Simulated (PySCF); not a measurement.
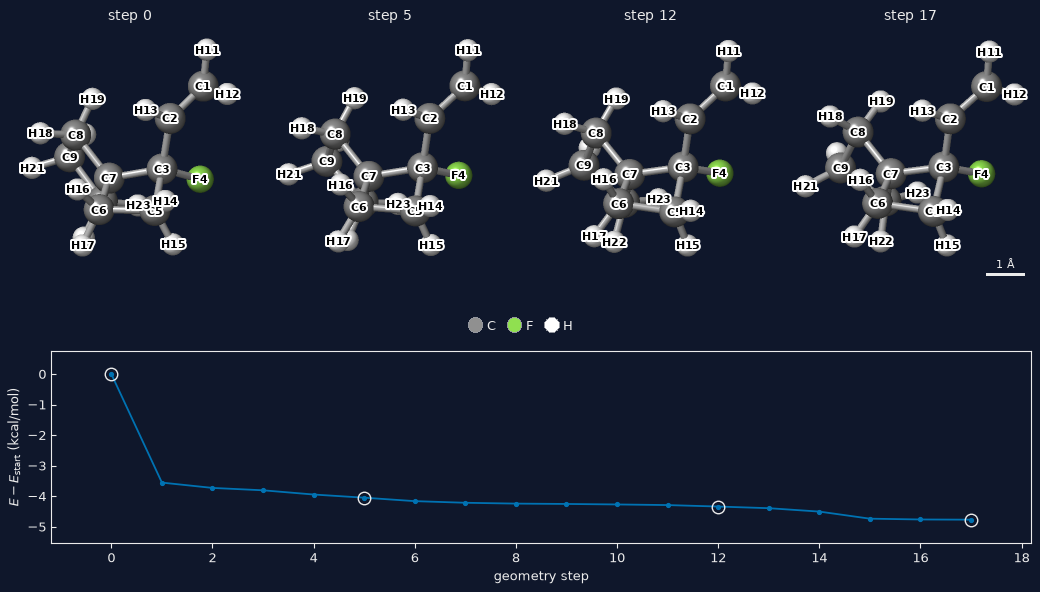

Frames of a relaxation of C$_{9}$H$_{13}$F, marked on the history of the run. Style: ball-and-stick. Shown from a free direction.

The start comes from GFN2-xTB. Its atoms were then displaced at random by about 0.01 Å.

Method: PBE0-D3(BJ)/def2-SVP geometry optimisation, gas phase (PySCF 2.14.0, density-fitted response routines). 

Q: Describe the path.

A: The largest move after the best rigid fit is that of an H atom, 0.92 Å. Largest moves by element: H 0.92 Å, C 0.40 Å, F 0.15 Å. Some distances before and after: C–H 1.065 → 1.096 Å, C–C 1.309 → 1.332 Å, C–H 1.122 → 1.100 Å, C–C 1.528 → 1.547 Å. Among the angles between lasting bonds that change: C–C–H 112.7° → 118.2°, C–C–H 116.9° → 111.8°, C–C–C 121.2° → 125.8°. Among other motions, torsion angles change about C–C by about 25°, C–C by about 25°, C–C by about 25°. Over 17 geometry steps the energy falls by 4.77 kcal/mol. From step 0 to 5: an H atom moves most (0.27 Å), energy −4.05 kcal/mol. From step 5 to 12: an H atom moves most (0.30 Å), energy −0.29 kcal/mol. From step 12 to 17: an H atom moves most (0.37 Å), energy −0.43 kcal/mol.

```tsv
step	E − E(0), kcal/mol
0	0.00
1	-3.55
2	-3.73
3	-3.81
4	-3.94
5	-4.05
6	-4.16
7	-4.21
8	-4.24
9	-4.25
10	-4.27
11	-4.29
12	-4.34
13	-4.39
14	-4.50
15	-4.73
16	-4.76
17	-4.77
```

Cost: the PBE0-D3(BJ)/def2-SVP geometry optimisation behind this (23 atoms in its input) took 7.2 min of wall time on one thread of Intel Xeon Platinum 8488C, with a peak memory of 0.9 GiB. The host was shared with other jobs, which can slow a run.
